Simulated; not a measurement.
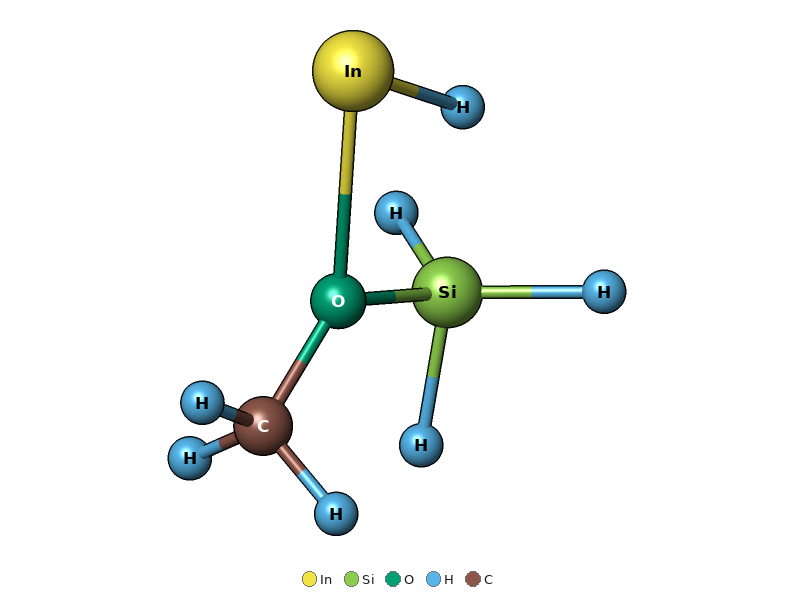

Sticks follow a distance rule. Harmonic vibrations computed with RKS PBE0-D4/def2-TZVP, core potentials on In at a stationary point of the same level.

Is this a minimum or a saddle point?

Answer. A minimum: no imaginary frequency, and the lowest mode lies at 83 cm⁻¹.

How many vibrational modes are there, and where do they lie?

Answer. 27 modes: 83, 112, 128, 185, 187, 359, 427, 447, 718, 832, 838, 953, 1044, 1063, 1135, 1178, 1203, 1376, 1474, 1485, 1498, 2053, 2185, 2202, 3040, 3120, 3123 cm⁻¹.

Cost: the PBE0-D4/def2-TZVP vibrational analysis behind this (11 atoms in its input) needed 94 s (wall time) on 8 threads of Arm Neoverse V1. The host was shared, and the program was a development build.
